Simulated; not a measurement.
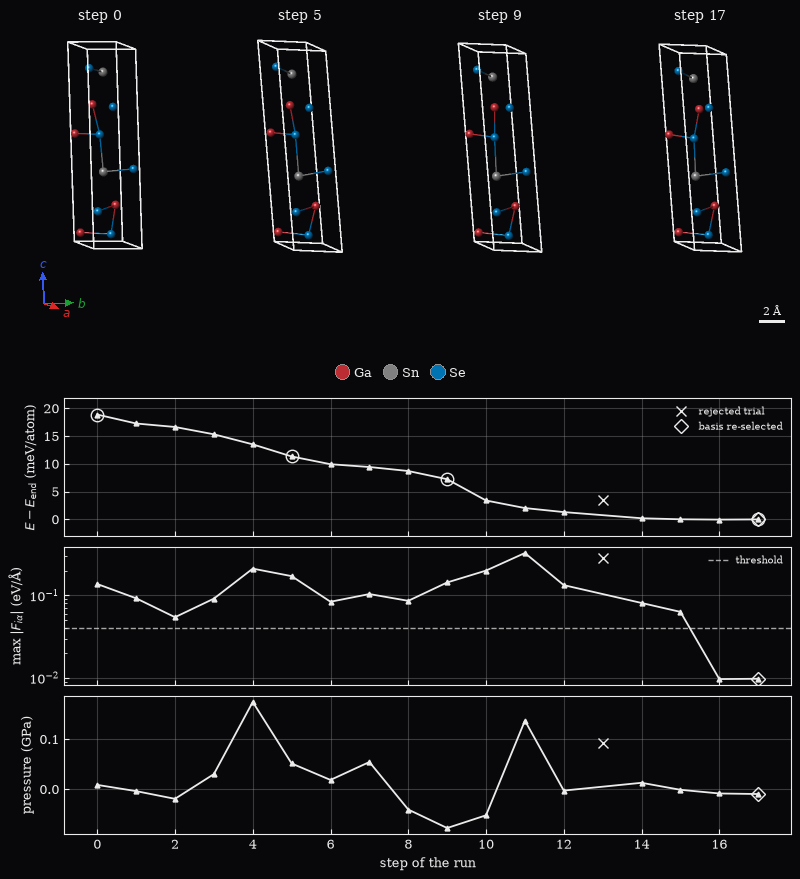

Frames of a relaxation of crystalline Ga$_{2}$SnSe$_{3}$ (a generated structure, set up in P1) (coarse preliminary run), marked on the history of the run. A ball-and-stick model of the cell of the calculation, seen slightly off an axis.

Theory: DFT PBE, scalar-relativistic, plane waves, PAW. Set-up: plane-wave cutoff 420 eV; k-point mesh 4 × 4 × 1; occupations gaussian; smearing width 0.1 eV; no spin polarisation; cell and atoms relaxed; force threshold 0.04 eV/Å; at most 70 steps.

**Describe the path.**

Over 15 accepted moves (17 points after the start) the energy falls by 18.9 meV per atom. The largest force component goes from 0.14 to 0.0098 eV/Å. The pressure goes from 0.01 to −0.01 GPa. The line search rejected the trial step at point 13 of the run, counted from 0. The SCF was repeated once at an unchanged geometry on a basis and grid sized afresh for the cell, which shifted the energy by less than 0.05 meV per atom at most. The atom that moves furthest relative to the cell is a Ga atom (1.13 Å roughly along [1 1 0]). By element the largest moves are Ga 1.13 Å, Sn 0.39 Å, Se 0.33 Å. The drawn cell changes as follows: a 4.301 → 4.459 Å (+3.7 %), b 4.315 → 4.208 Å (−2.5 %), c 16.522 → 16.369 Å (−0.9 %), α 93.1° → 97.3°, β 95.0° → 97.9°, γ 90.3° → 90.0°; the volume changes by −1.1 %. Among the contacts that change: Ga–Se 3.499 → 2.634 Å, Ga–Se 2.741 → 3.572 Å, Se–Sn 3.799 → 3.353 Å, Se–Sn 3.233 → 3.587 Å. New near contacts form, among them: Ga–Se (3.50 → 2.63 Å). Near contacts open, among them: Ga–Se (2.74 → 3.57 Å). Bond angles that change, for instance: Ga–Se–Ga 86.3° → 100.9°, Se–Ga–Se 103.3° → 95.7°, Ga–Se–Sn 89.4° → 96.2°. The space group stays P1 (No. 1). Cost: 3.5 min on 1 thread of AMD EPYC 9R45 96-Core Processor (Zen 5) (shared host), peak memory 0.74 GiB. Energy changes below include the shifts from bases selected anew. From step 0 to 5: a Ga atom moves most (0.48 Å), volume −0.1 %, energy −7.6 meV per atom. From step 5 to 9: a Ga atom moves most (0.37 Å), volume −1.4 %, energy −4.1 meV per atom. From step 9 to 17: a Ga atom moves most (0.36 Å), volume +0.4 %, energy −7.2 meV per atom.

Limits of the set-up: without a dispersion correction the spacing of layers or molecules that only dispersion holds together is unreliable.
